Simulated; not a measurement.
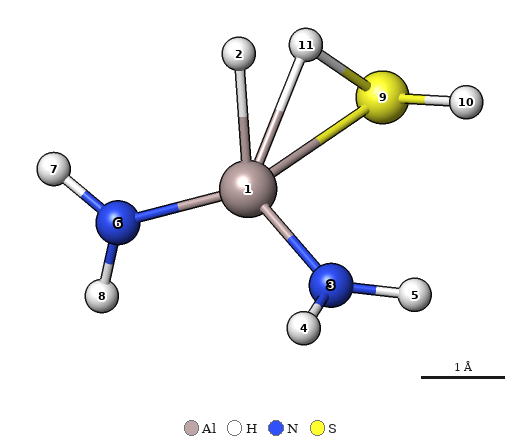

The structure as given in the input (ball-and-stick view, seen at a tilt; atoms are numbered from 1 in the order of the input). Sticks mark near contacts.

Molecular dynamics, with input and output: AlN₂H₇S (part 1 of 4)

- system: AlN₂H₇S
- method: RKS PBE-D4/def2-SVP

It belongs to a series of runs on one base structure; here: dynamics from the highest image of the converged band. Figures and captions count atoms from 1; the log counts them from 0 in places.

Input
```yaml
crystal:
  periodic: [false, false, false]
  atoms:
    - { symbol: Al, position_ang: [-0.044942, 0.271031, -0.047357] }
    - { symbol: H, position_ang: [-0.259536, -0.286115, 1.552443] }
    - { symbol: "N", position_ang: [1.559197, 0.202398, -0.843946] }
    - { symbol: H, position_ang: [1.911985, -0.615692, -1.344577] }
    - { symbol: H, position_ang: [2.307913, 0.885965, -0.723797] }
    - { symbol: "N", position_ang: [-1.588561, -0.043321, -0.890353] }
    - { symbol: H, position_ang: [-2.426391, -0.438915, -0.46105] }
    - { symbol: H, position_ang: [-1.792654, 0.274173, -1.840083] }
    - { symbol: S, position_ang: [0.022167, 2.403502, 1.258329] }
    - { symbol: H, position_ang: [1.352182, 2.274875, 1.532712] }
    - { symbol: H, position_ang: [-0.213063, 0.943201, 1.75708] }
basis:
  gaussian: { orbitals: def2-SVP }
hamiltonian:
  xc: pbe
  dispersion: d4
md:
  timestep: 0.5
  n_steps: 200
  ensemble: nve
  temperature: 300.0
  initial_velocities: maxwell_boltzmann
  seed: 7125
```

Machine: 2 threads of Arm Neoverse V1, 24 GiB of memory available, shared host.

Run as:
```bash
dft run input.yaml --threads 2 --pin off --max-ram 3072MiB --backend cpu --events-out ev --progress --plain --runs-dir out
```

Log
```
Engine: dft, aarch64-unknown-linux-gnu
Functional definition: PBE
  parameter kappa = 0.804
  parameter beta = 0.06672455060314922
  exchange = pbe_x(kappa = kappa, mu = beta*pi^2/3)
  correlation = pbe_c(beta = beta)
1148 factors; their error is unknown
mean field evaluation 1: about -20490.7955 eV, gradient 9.0e1 eV
mean field evaluation 2: about -20372.6455 eV, gradient 1.9e2 eV
mean field evaluation 4: about -20506.4572 eV, gradient 2.0e1 eV
mean field evaluation 8: about -20507.7245 eV, gradient 2.7e-1 eV
mean field evaluation 16: about -20507.6598 eV, gradient 1.8e-3 eV
mean field -20507.65978018 eV, -753.6425963305 hartree, gradient 5.1e-5 eV, S^2 0.000000; 0 other end points of the search recorded, 0 dependent functions left out
the calculation of the forces begins
reference -20507.65982220 eV, -753.6425978746 hartree; 25, 25 occupied and 74, 74 virtual orbitals, 1148 factors
md step     0: t =     0.00 fs  T =   300.0 K  F+E_penalty+E_count = -20507.87985383 eV  E_kin = 0.349002 eV  conserved = -20507.53085183 eV  (30 SCF iters)
these checks for a lower state are left out or cut short: starts, cluster_reference, orbital_swaps, neighbouring_geometries, increment
1148 factors; their error is unknown
mean field -20507.65303598 eV, -753.6423484859 hartree, gradient 9.8e-6 eV, S^2 0.000000; 0 other end points of the search recorded, 0 dependent functions left out
the calculation of the forces begins
reference -20507.65307806 eV, -753.6423500321 hartree; 25, 25 occupied and 74, 74 virtual orbitals, 1148 factors
md step     1: t =     0.50 fs  T =   294.3 K  F+E_penalty+E_count = -20507.87304206 eV  E_kin = 0.342325 eV  conserved = -20507.53071755 eV  (31 SCF iters, 3 dispersion substeps)
[... from here on the SCF iterations and repeated set-up lines of each step are left out, up to the last step ...]
md step     2: t =     1.00 fs  T =   278.3 K  F+E_penalty+E_count = -20507.85404794 eV  E_kin = 0.323747 eV  conserved = -20507.53030126 eV  (31 SCF iters, 3 dispersion substeps)
md step     3: t =     1.50 fs  T =   257.6 K  F+E_penalty+E_count = -20507.82939750 eV  E_kin = 0.299626 eV  conserved = -20507.52977199 eV  (31 SCF iters, 3 dispersion substeps)
md step     4: t =     2.00 fs  T =   238.9 K  F+E_penalty+E_count = -20507.80727399 eV  E_kin = 0.277893 eV  conserved = -20507.52938100 eV  (31 SCF iters, 3 dispersion substeps)
md step     5: t =     2.50 fs  T =   227.3 K  F+E_penalty+E_count = -20507.79369237 eV  E_kin = 0.264377 eV  conserved = -20507.52931537 eV  (31 SCF iters, 3 dispersion substeps)
md step     6: t =     3.00 fs  T =   223.6 K  F+E_penalty+E_count = -20507.78968535 eV  E_kin = 0.260111 eV  conserved = -20507.52957429 eV  (31 SCF iters, 3 dispersion substeps)
md step     7: t =     3.50 fs  T =   224.6 K  F+E_penalty+E_count = -20507.79130195 eV  E_kin = 0.261324 eV  conserved = -20507.52997829 eV  (31 SCF iters, 3 dispersion substeps)
md step     8: t =     4.00 fs  T =   225.2 K  F+E_penalty+E_count = -20507.79228862 eV  E_kin = 0.261989 eV  conserved = -20507.53029972 eV  (31 SCF iters, 3 dispersion substeps)
md step     9: t =     4.50 fs  T =   221.1 K  F+E_penalty+E_count = -20507.78756160 eV  E_kin = 0.257167 eV  conserved = -20507.53039475 eV  (31 SCF iters, 3 dispersion substeps)
md step    10: t =     5.00 fs  T =   210.8 K  F+E_penalty+E_count = -20507.77548417 eV  E_kin = 0.245234 eV  conserved = -20507.53024975 eV  (31 SCF iters, 3 dispersion substeps)
md step    11: t =     5.50 fs  T =   196.2 K  F+E_penalty+E_count = -20507.75817035 eV  E_kin = 0.228221 eV  conserved = -20507.52994963 eV  (31 SCF iters, 3 dispersion substeps)
md step    12: t =     6.00 fs  T =   181.0 K  F+E_penalty+E_count = -20507.74021986 eV  E_kin = 0.210599 eV  conserved = -20507.52962079 eV  (31 SCF iters, 3 dispersion substeps)
md step    13: t =     6.50 fs  T =   169.6 K  F+E_penalty+E_count = -20507.72674291 eV  E_kin = 0.197359 eV  conserved = -20507.52938357 eV  (31 SCF iters, 3 dispersion substeps)
md step    14: t =     7.00 fs  T =   165.1 K  F+E_penalty+E_count = -20507.72144449 eV  E_kin = 0.192124 eV  conserved = -20507.52932051 eV  (31 SCF iters, 3 dispersion substeps)
md step    15: t =     7.50 fs  T =   168.4 K  F+E_penalty+E_count = -20507.72530484 eV  E_kin = 0.195848 eV  conserved = -20507.52945641 eV  (31 SCF iters, 3 dispersion substeps)
md step    16: t =     8.00 fs  T =   177.5 K  F+E_penalty+E_count = -20507.73619095 eV  E_kin = 0.206441 eV  conserved = -20507.52974974 eV  (31 SCF iters, 3 dispersion substeps)
md step    17: t =     8.50 fs  T =   188.6 K  F+E_penalty+E_count = -20507.74953437 eV  E_kin = 0.219436 eV  conserved = -20507.53009848 eV  (31 SCF iters, 3 dispersion substeps)
md step    18: t =     9.00 fs  T =   197.4 K  F+E_penalty+E_count = -20507.75996269 eV  E_kin = 0.229598 eV  conserved = -20507.53036511 eV  (30 SCF iters, 3 dispersion substeps)
md step    19: t =     9.50 fs  T =   200.3 K  F+E_penalty+E_count = -20507.76345894 eV  E_kin = 0.233035 eV  conserved = -20507.53042392 eV  (32 SCF iters, 3 dispersion substeps)
md step    20: t =    10.00 fs  T =   196.9 K  F+E_penalty+E_count = -20507.75927694 eV  E_kin = 0.229050 eV  conserved = -20507.53022652 eV  (30 SCF iters, 3 dispersion substeps)
md step    21: t =    10.50 fs  T =   189.8 K  F+E_penalty+E_count = -20507.75060736 eV  E_kin = 0.220752 eV  conserved = -20507.52985562 eV  (30 SCF iters, 3 dispersion substeps)
md step    22: t =    11.00 fs  T =   183.7 K  F+E_penalty+E_count = -20507.74323195 eV  E_kin = 0.213719 eV  conserved = -20507.52951279 eV  (30 SCF iters, 3 dispersion substeps)
md step    23: t =    11.50 fs  T =   183.1 K  F+E_penalty+E_count = -20507.74242731 eV  E_kin = 0.213016 eV  conserved = -20507.52941088 eV  (30 SCF iters, 3 dispersion substeps)
md step    24: t =    12.00 fs  T =   189.2 K  F+E_penalty+E_count = -20507.74977118 eV  E_kin = 0.220144 eV  conserved = -20507.52962690 eV  (30 SCF iters, 3 dispersion substeps)
md step    25: t =    12.50 fs  T =   199.4 K  F+E_penalty+E_count = -20507.76200133 eV  E_kin = 0.231959 eV  conserved = -20507.53004191 eV  (28 SCF iters, 3 dispersion substeps)
md step    26: t =    13.00 fs  T =   208.3 K  F+E_penalty+E_count = -20507.77279632 eV  E_kin = 0.242371 eV  conserved = -20507.53042537 eV  (29 SCF iters, 3 dispersion substeps)
md step    27: t =    13.50 fs  T =   211.2 K  F+E_penalty+E_count = -20507.77625792 eV  E_kin = 0.245673 eV  conserved = -20507.53058483 eV  (29 SCF iters, 3 dispersion substeps)
md step    28: t =    14.00 fs  T =   205.8 K  F+E_penalty+E_count = -20507.76989108 eV  E_kin = 0.239431 eV  conserved = -20507.53045987 eV  (28 SCF iters, 3 dispersion substeps)
md step    29: t =    14.50 fs  T =   193.8 K  F+E_penalty+E_count = -20507.75562503 eV  E_kin = 0.225505 eV  conserved = -20507.53011957 eV  (29 SCF iters, 3 dispersion substeps)
md step    30: t =    15.00 fs  T =   179.8 K  F+E_penalty+E_count = -20507.73882749 eV  E_kin = 0.209125 eV  conserved = -20507.52970284 eV  (29 SCF iters, 3 dispersion substeps)
md step    31: t =    15.50 fs  T =   169.2 K  F+E_penalty+E_count = -20507.72615962 eV  E_kin = 0.196804 eV  conserved = -20507.52935571 eV  (29 SCF iters, 3 dispersion substeps)
md step    32: t =    16.00 fs  T =   166.8 K  F+E_penalty+E_count = -20507.72325813 eV  E_kin = 0.194073 eV  conserved = -20507.52918530 eV  (29 SCF iters, 3 dispersion substeps)
md step    33: t =    16.50 fs  T =   175.2 K  F+E_penalty+E_count = -20507.73299741 eV  E_kin = 0.203762 eV  conserved = -20507.52923581 eV  (29 SCF iters, 3 dispersion substeps)
md step    34: t =    17.00 fs  T =   193.6 K  F+E_penalty+E_count = -20507.75475294 eV  E_kin = 0.225270 eV  conserved = -20507.52948267 eV  (30 SCF iters, 3 dispersion substeps)
md step    35: t =    17.50 fs  T =   219.1 K  F+E_penalty+E_count = -20507.78477020 eV  E_kin = 0.254927 eV  conserved = -20507.52984364 eV  (30 SCF iters, 3 dispersion substeps)
md step    36: t =    18.00 fs  T =   246.9 K  F+E_penalty+E_count = -20507.81747375 eV  E_kin = 0.287273 eV  conserved = -20507.53020033 eV  (29 SCF iters, 3 dispersion substeps)
md step    37: t =    18.50 fs  T =   272.4 K  F+E_penalty+E_count = -20507.84736484 eV  E_kin = 0.316938 eV  conserved = -20507.53042689 eV  (30 SCF iters, 3 dispersion substeps)
md step    38: t =    19.00 fs  T =   292.8 K  F+E_penalty+E_count = -20507.87100843 eV  E_kin = 0.340576 eV  conserved = -20507.53043223 eV  (31 SCF iters, 3 dispersion substeps)
md step    39: t =    19.50 fs  T =   307.9 K  F+E_penalty+E_count = -20507.88842167 eV  E_kin = 0.358209 eV  conserved = -20507.53021219 eV  (31 SCF iters, 3 dispersion substeps)
md step    40: t =    20.00 fs  T =   320.8 K  F+E_penalty+E_count = -20507.90306444 eV  E_kin = 0.373182 eV  conserved = -20507.52988263 eV  (31 SCF iters, 3 dispersion substeps)
md step    41: t =    20.50 fs  T =   335.5 K  F+E_penalty+E_count = -20507.91999595 eV  E_kin = 0.390354 eV  conserved = -20507.52964241 eV  (30 SCF iters, 3 dispersion substeps)
md step    42: t =    21.00 fs  T =   355.2 K  F+E_penalty+E_count = -20507.94285518 eV  E_kin = 0.413205 eV  conserved = -20507.52965025 eV  (29 SCF iters, 3 dispersion substeps)
md step    43: t =    21.50 fs  T =   379.6 K  F+E_penalty+E_count = -20507.97150122 eV  E_kin = 0.441595 eV  conserved = -20507.52990618 eV  (29 SCF iters, 3 dispersion substeps)
md step    44: t =    22.00 fs  T =   405.5 K  F+E_penalty+E_count = -20508.00203650 eV  E_kin = 0.471788 eV  conserved = -20507.53024823 eV  (30 SCF iters, 3 dispersion substeps)
md step    45: t =    22.50 fs  T =   428.7 K  F+E_penalty+E_count = -20508.02923179 eV  E_kin = 0.498761 eV  conserved = -20507.53047118 eV  (30 SCF iters, 3 dispersion substeps)
md step    46: t =    23.00 fs  T =   446.2 K  F+E_penalty+E_count = -20508.04958365 eV  E_kin = 0.519127 eV  conserved = -20507.53045708 eV  (29 SCF iters, 3 dispersion substeps)
md step    47: t =    23.50 fs  T =   458.0 K  F+E_penalty+E_count = -20508.06307160 eV  E_kin = 0.532853 eV  conserved = -20507.53021883 eV  (29 SCF iters, 3 dispersion substeps)
md step    48: t =    24.00 fs  T =   466.9 K  F+E_penalty+E_count = -20508.07301400 eV  E_kin = 0.543149 eV  conserved = -20507.52986487 eV  (29 SCF iters, 3 dispersion substeps)
md step    49: t =    24.50 fs  T =   477.1 K  F+E_penalty+E_count = -20508.08456824 eV  E_kin = 0.555026 eV  conserved = -20507.52954260 eV  (29 SCF iters, 3 dispersion substeps)
md step    50: t =    25.00 fs  T =   492.7 K  F+E_penalty+E_count = -20508.10261764 eV  E_kin = 0.573232 eV  conserved = -20507.52938594 eV  (29 SCF iters, 3 dispersion substeps)
md step    51: t =    25.50 fs  T =   516.0 K  F+E_penalty+E_count = -20508.12979536 eV  E_kin = 0.600313 eV  conserved = -20507.52948194 eV  (30 SCF iters, 3 dispersion substeps)
md step    52: t =    26.00 fs  T =   546.1 K  F+E_penalty+E_count = -20508.16511568 eV  E_kin = 0.635259 eV  conserved = -20507.52985703 eV  (29 SCF iters, 3 dispersion substeps)
md step    53: t =    26.50 fs  T =   578.4 K  F+E_penalty+E_count = -20508.20329271 eV  E_kin = 0.672861 eV  conserved = -20507.53043128 eV  (30 SCF iters, 3 dispersion substeps)
md step    54: t =    27.00 fs  T =   605.9 K  F+E_penalty+E_count = -20508.23588818 eV  E_kin = 0.704914 eV  conserved = -20507.53097393 eV  (30 SCF iters, 3 dispersion substeps)
md step    55: t =    27.50 fs  T =   622.4 K  F+E_penalty+E_count = -20508.25519024 eV  E_kin = 0.724026 eV  conserved = -20507.53116469 eV  (30 SCF iters, 3 dispersion substeps)
md step    56: t =    28.00 fs  T =   626.1 K  F+E_penalty+E_count = -20508.25919713 eV  E_kin = 0.728419 eV  conserved = -20507.53077852 eV  (30 SCF iters, 3 dispersion substeps)
md step    57: t =    28.50 fs  T =   623.0 K  F+E_penalty+E_count = -20508.25464826 eV  E_kin = 0.724704 eV  conserved = -20507.52994456 eV  (29 SCF iters, 3 dispersion substeps)
md step    58: t =    29.00 fs  T =   623.6 K  F+E_penalty+E_count = -20508.25464403 eV  E_kin = 0.725443 eV  conserved = -20507.52920131 eV  (30 SCF iters, 3 dispersion substeps)
md step    59: t =    29.50 fs  T =   637.4 K  F+E_penalty+E_count = -20508.27055384 eV  E_kin = 0.741467 eV  conserved = -20507.52908635 eV  (29 SCF iters, 3 dispersion substeps)
md step    60: t =    30.00 fs  T =   665.8 K  F+E_penalty+E_count = -20508.30418123 eV  E_kin = 0.774541 eV  conserved = -20507.52964014 eV  (30 SCF iters, 3 dispersion substeps)
md step    61: t =    30.50 fs  T =   702.0 K  F+E_penalty+E_count = -20508.34708738 eV  E_kin = 0.816643 eV  conserved = -20507.53044466 eV  (30 SCF iters, 3 dispersion substeps)
md step    62: t =    31.00 fs  T =   735.5 K  F+E_penalty+E_count = -20508.38671244 eV  E_kin = 0.855662 eV  conserved = -20507.53105046 eV  (29 SCF iters, 3 dispersion substeps)
md step    63: t =    31.50 fs  T =   758.3 K  F+E_penalty+E_count = -20508.41335972 eV  E_kin = 0.882117 eV  conserved = -20507.53124256 eV  (30 SCF iters, 3 dispersion substeps)
md step    64: t =    32.00 fs  T =   767.4 K  F+E_penalty+E_count = -20508.42382295 eV  E_kin = 0.892783 eV  conserved = -20507.53103957 eV  (30 SCF iters, 3 dispersion substeps)
md step    65: t =    32.50 fs  T =   765.4 K  F+E_penalty+E_count = -20508.42103056 eV  E_kin = 0.890440 eV  conserved = -20507.53059075 eV  (30 SCF iters, 3 dispersion substeps)
md step    66: t =    33.00 fs  T =   757.6 K  F+E_penalty+E_count = -20508.41136628 eV  E_kin = 0.881318 eV  conserved = -20507.53004871 eV  (30 SCF iters, 3 dispersion substeps)
md step    67: t =    33.50 fs  T =   750.3 K  F+E_penalty+E_count = -20508.40246718 eV  E_kin = 0.872907 eV  conserved = -20507.52956016 eV  (30 SCF iters, 3 dispersion substeps)
md step    68: t =    34.00 fs  T =   749.8 K  F+E_penalty+E_count = -20508.40158345 eV  E_kin = 0.872299 eV  conserved = -20507.52928429 eV  (30 SCF iters, 3 dispersion substeps)
md step    69: t =    34.50 fs  T =   759.9 K  F+E_penalty+E_count = -20508.41335243 eV  E_kin = 0.883999 eV  conserved = -20507.52935299 eV  (30 SCF iters, 3 dispersion substeps)
md step    70: t =    35.00 fs  T =   780.2 K  F+E_penalty+E_count = -20508.43744006 eV  E_kin = 0.907604 eV  conserved = -20507.52983609 eV  (30 SCF iters, 3 dispersion substeps)
md step    71: t =    35.50 fs  T =   804.7 K  F+E_penalty+E_count = -20508.46676876 eV  E_kin = 0.936165 eV  conserved = -20507.53060400 eV  (29 SCF iters, 3 dispersion substeps)
md step    72: t =    36.00 fs  T =   823.8 K  F+E_penalty+E_count = -20508.48956992 eV  E_kin = 0.958308 eV  conserved = -20507.53126223 eV  (29 SCF iters, 3 dispersion substeps)
md step    73: t =    36.50 fs  T =   829.3 K  F+E_penalty+E_count = -20508.49611464 eV  E_kin = 0.964771 eV  conserved = -20507.53134325 eV  (29 SCF iters, 3 dispersion substeps)
md step    74: t =    37.00 fs  T =   821.0 K  F+E_penalty+E_count = -20508.48580577 eV  E_kin = 0.955109 eV  conserved = -20507.53069702 eV  (29 SCF iters, 3 dispersion substeps)
md step    75: t =    37.50 fs  T =   807.2 K  F+E_penalty+E_count = -20508.46882180 eV  E_kin = 0.939009 eV  conserved = -20507.52981303 eV  (29 SCF iters, 3 dispersion substeps)
md step    76: t =    38.00 fs  T =   798.7 K  F+E_penalty+E_count = -20508.45856335 eV  E_kin = 0.929103 eV  conserved = -20507.52946049 eV  (30 SCF iters, 3 dispersion substeps)
md step    77: t =    38.50 fs  T =   800.1 K  F+E_penalty+E_count = -20508.46057729 eV  E_kin = 0.930758 eV  conserved = -20507.52981952 eV  (30 SCF iters, 3 dispersion substeps)
md step    78: t =    39.00 fs  T =   807.5 K  F+E_penalty+E_count = -20508.46980033 eV  E_kin = 0.939427 eV  conserved = -20507.53037370 eV  (30 SCF iters, 3 dispersion substeps)
md step    79: t =    39.50 fs  T =   814.1 K  F+E_penalty+E_count = -20508.47770619 eV  E_kin = 0.947048 eV  conserved = -20507.53065778 eV  (29 SCF iters, 3 dispersion substeps)
md step    80: t =    40.00 fs  T =   815.5 K  F+E_penalty+E_count = -20508.47939445 eV  E_kin = 0.948759 eV  conserved = -20507.53063496 eV  (29 SCF iters, 3 dispersion substeps)
md step    81: t =    40.50 fs  T =   811.7 K  F+E_penalty+E_count = -20508.47476783 eV  E_kin = 0.944303 eV  conserved = -20507.53046531 eV  (30 SCF iters, 3 dispersion substeps)
md step    82: t =    41.00 fs  T =   804.6 K  F+E_penalty+E_count = -20508.46623781 eV  E_kin = 0.935979 eV  conserved = -20507.53025857 eV  (29 SCF iters, 3 dispersion substeps)
md step    83: t =    41.50 fs  T =   796.5 K  F+E_penalty+E_count = -20508.45662702 eV  E_kin = 0.926592 eV  conserved = -20507.53003483 eV  (30 SCF iters, 3 dispersion substeps)
md step    84: t =    42.00 fs  T =   790.0 K  F+E_penalty+E_count = -20508.44888274 eV  E_kin = 0.919058 eV  conserved = -20507.52982513 eV  (29 SCF iters, 3 dispersion substeps)
md step    85: t =    42.50 fs  T =   787.7 K  F+E_penalty+E_count = -20508.44610944 eV  E_kin = 0.916367 eV  conserved = -20507.52974243 eV  (30 SCF iters, 3 dispersion substeps)
md step    86: t =    43.00 fs  T =   790.8 K  F+E_penalty+E_count = -20508.44990370 eV  E_kin = 0.919982 eV  conserved = -20507.52992164 eV  (30 SCF iters, 3 dispersion substeps)
md step    87: t =    43.50 fs  T =   797.2 K  F+E_penalty+E_count = -20508.45782291 eV  E_kin = 0.927458 eV  conserved = -20507.53036471 eV  (29 SCF iters, 3 dispersion substeps)
md step    88: t =    44.00 fs  T =   801.5 K  F+E_penalty+E_count = -20508.46324573 eV  E_kin = 0.932429 eV  conserved = -20507.53081632 eV  (29 SCF iters, 3 dispersion substeps)
md step    89: t =    44.50 fs  T =   798.4 K  F+E_penalty+E_count = -20508.45970449 eV  E_kin = 0.928833 eV  conserved = -20507.53087138 eV  (29 SCF iters, 3 dispersion substeps)
md step    90: t =    45.00 fs  T =   788.0 K  F+E_penalty+E_count = -20508.44702550 eV  E_kin = 0.916682 eV  conserved = -20507.53034389 eV  (29 SCF iters, 3 dispersion substeps)
md step    91: t =    45.50 fs  T =   776.9 K  F+E_penalty+E_count = -20508.43349268 eV  E_kin = 0.903824 eV  conserved = -20507.52966846 eV  (29 SCF iters, 3 dispersion substeps)
md step    92: t =    46.00 fs  T =   773.1 K  F+E_penalty+E_count = -20508.42904407 eV  E_kin = 0.899417 eV  conserved = -20507.52962682 eV  (29 SCF iters, 3 dispersion substeps)
md step    93: t =    46.50 fs  T =   777.0 K  F+E_penalty+E_count = -20508.43420747 eV  E_kin = 0.903858 eV  conserved = -20507.53034992 eV  (29 SCF iters, 3 dispersion substeps)
md step    94: t =    47.00 fs  T =   779.9 K  F+E_penalty+E_count = -20508.43840270 eV  E_kin = 0.907339 eV  conserved = -20507.53106379 eV  (30 SCF iters, 3 dispersion substeps)
md step    95: t =    47.50 fs  T =   773.5 K  F+E_penalty+E_count = -20508.43085666 eV  E_kin = 0.899789 eV  conserved = -20507.53106730 eV  (30 SCF iters, 3 dispersion substeps)
md step    96: t =    48.00 fs  T =   756.9 K  F+E_penalty+E_count = -20508.41096188 eV  E_kin = 0.880539 eV  conserved = -20507.53042274 eV  (30 SCF iters, 3 dispersion substeps)
md step    97: t =    48.50 fs  T =   737.8 K  F+E_penalty+E_count = -20508.38795345 eV  E_kin = 0.858281 eV  conserved = -20507.52967211 eV  (29 SCF iters, 3 dispersion substeps)
md step    98: t =    49.00 fs  T =   725.3 K  F+E_penalty+E_count = -20508.37306609 eV  E_kin = 0.843790 eV  conserved = -20507.52927650 eV  (29 SCF iters, 3 dispersion substeps)
md step    99: t =    49.50 fs  T =   724.6 K  F+E_penalty+E_count = -20508.37224702 eV  E_kin = 0.842907 eV  conserved = -20507.52934032 eV  (29 SCF iters, 3 dispersion substeps)
```
